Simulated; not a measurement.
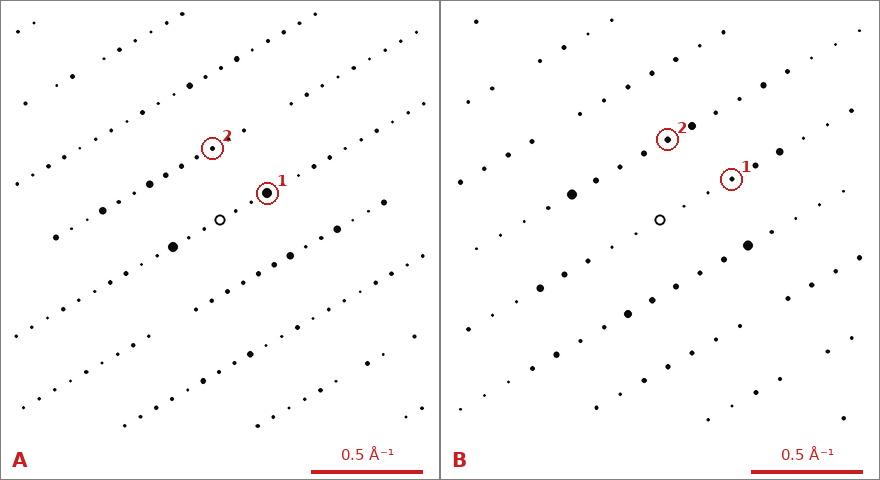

Kinematic electron diffraction patterns (300 kV, B = 0.5 Å², same scale) along [010] of the run's own cell, for the start and the end of one relaxation of C2Cl3 with the program, DFT, PAW plane waves, pbe. k mesh 5×5×5. The start is a generated model structure, and the relaxation ends in the nearest stationary point of its symmetry, not necessarily the ground state. Spot 1 is 0 0 -3 and spot 2 is -1 0 -2 in both.

Start structure:

```yaml
crystal:
  lattice:
    - [0.00000, 3.46330, 0.00000]
    - [6.77144, -1.73165, 0.00000]
    - [-2.57428, 1.73165, -8.01478]
  atoms:
    - { symbol: Cl, position: [0.65905, 0.80645, 0.48835] }
    - { symbol: Cl, position: [0.34095, 0.19355, 0.51165] }
    - { symbol: Cl, position: [0.76925, 0.65605, 0.11755] }
    - { symbol: Cl, position: [0.23075, 0.34395, 0.88245] }
    - { symbol: C, position: [0.40983, 0.76774, 0.94808] }
    - { symbol: C, position: [0.59017, 0.23226, 0.05192] }
    - { symbol: Cl, position: [0.95035, 0.63169, 0.73099] }
    - { symbol: Cl, position: [0.04965, 0.36831, 0.26901] }
    - { symbol: C, position: [0.13690, 0.98072, 0.70692] }
    - { symbol: C, position: [0.86310, 0.01928, 0.29308] }
```

### Which pattern belongs to the start structure, and which to the relaxed one?

B is the start: its cell gives d(1) = 2.672 Å, d(2) = 2.739 Å and an angle of 54.7°. A is the relaxed structure, with d(1) = 4.078 Å (+52.7 %), d(2) = 3.067 Å (+12.0 %) and 66.2°.

### Name reflections whose intensity changes strongly on relaxation.

1 0 6 fades out of sight; 0 0 5 goes from 36 to 0.14 % of the strongest spot; 1 0 -5 goes from 0.19 to 33 % of the strongest spot; 0 0 3 goes from 4.9 to 100 % of the strongest spot.

### Summarise the relaxation behind the change.

The volume changed by +44.1 % to 27.09 Å³ an atom; with the mean shift removed, the atoms moved by up to 1.78 Å relative to the cell; the space group stayed C2/m (No. 12); the free energy fell by 1200 meV an atom. Relaxed cell: a = 3.474 Å, b = 6.605 Å, c = 12.438 Å, α = 98.40°, β = 81.97°, γ = 105.25°.

Time and hardware: the run behind this (10 atoms in its input) took 12 min (wall time) on 2 threads of Arm Neoverse V2, with a peak memory of 0.77 GiB. Command: `dft run input.yaml --threads 2 --pin off --max-ram 3584MiB --backend cpu --events-out ev --progress --plain --runs-dir out`. The host was shared, so the time is rough. The program was a development build.
